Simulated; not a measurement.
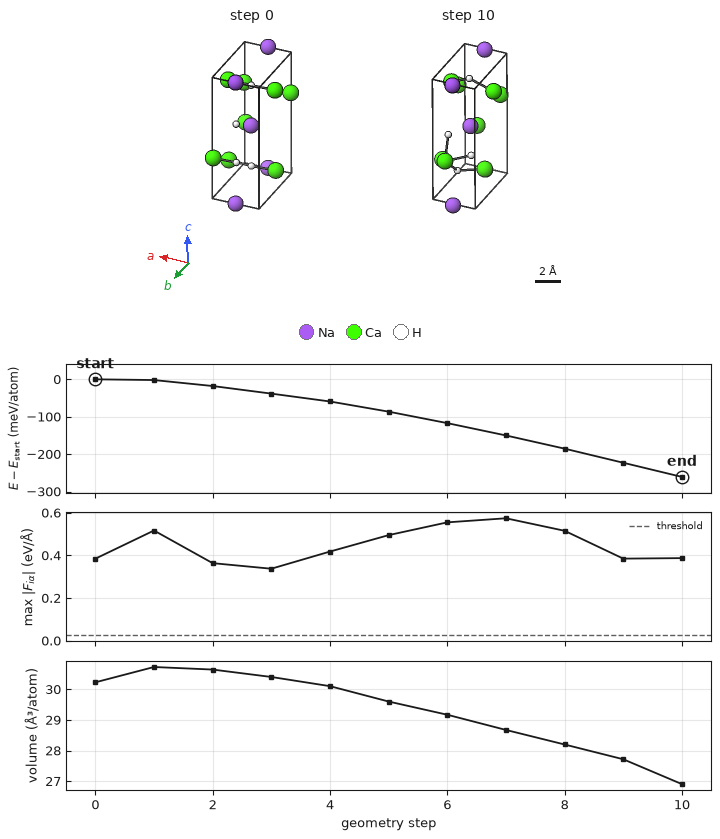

First and last geometry of a relaxation of a crystal of NaCa$_{2}$H$_{2}$ (a generated structure, set up in P1) (coarse preliminary run), with the history of the run. A ball-and-stick model of the cell of the calculation, seen from a free direction.

Computed with DFT PBE, scalar-relativistic, plane waves, PAW. (plane-wave cutoff 420 eV; k-point mesh 6 × 4 × 2; occupations gaussian; smearing width 0.2 eV; no spin polarisation; cell and atoms relaxed; force threshold 0.025 eV/Å; at most 60 steps)

**Read the history and describe the run.**

The run was cut off at its time limit before the relaxation converged, so the last structure is only a point on the way. An H atom moves most relative to the cell: 1.50 Å roughly along [−3 −2 1]. By element the largest moves are H 1.50 Å, Ca 0.98 Å, Na 0.16 Å. Cell: a 4.134 → 3.728 Å (−9.8 %), b 6.477 → 6.464 Å (−0.2 %), c 11.289 → 11.168 Å (−1.1 %), α 89.1° → 89.2°, β 90.0° → 89.4°, γ 90.2° → 90.4°. Volume −11.0 %. Some distances before and after: Ca–H 4.146 → 2.350 Å, Ca–H 4.136 → 2.569 Å, Ca–H 2.056 → 2.303 Å, Ca–H 2.062 → 2.247 Å. New near contacts form, among them: Ca–H (4.15 → 2.35 Å). Among the angles between lasting bonds that change: H–Ca–H 175.7° → 112.9°, Ca–H–Ca 175.7° → 112.9°, Ca–H–Ca 171.2° → 109.9°. The space group stays P1 (No. 1). After 10 geometry steps the energy has fallen by 261 meV per atom. The largest force component goes from 0.38 to 0.39 eV/Å. The pressure goes from 0.44 to −1.22 GPa.

```csv
step,"E − E(0), meV/atom","largest force component, eV/Å","pressure, GPa","volume, Å³/atom"
0,0.00,0.3846,0.44,30.228
1,-1.96,0.5168,0.00,30.729
2,-17.92,0.3637,-0.22,30.645
3,-38.23,0.3376,-0.47,30.404
4,-59.27,0.4181,-0.76,30.103
5,-86.46,0.4951,-0.86,29.601
6,-117.13,0.5551,-0.95,29.170
7,-150.07,0.5742,-1.07,28.674
8,-185.38,0.5155,-1.19,28.199
9,-223.08,0.3850,-1.33,27.717
10,-260.94,0.3874,-1.22,26.905
```

Limits of the set-up: without a dispersion correction the spacing of layers or molecules that only dispersion holds together is unreliable.

Run time: the PBE cell relaxation behind this (10 atoms in its input) was stopped at its time limit after 9.4 min of wall time on one thread of Intel Xeon at 2.5 GHz (Skylake/Cascade Lake), with a peak memory of 0.6 GiB. Launch command: `dft run input.yaml --threads 1 --pin off --max-ram 2560MiB --backend cpu --events-out ev --progress --plain --runs-dir out`. The host was shared, so the time is rough. The program was a development build.
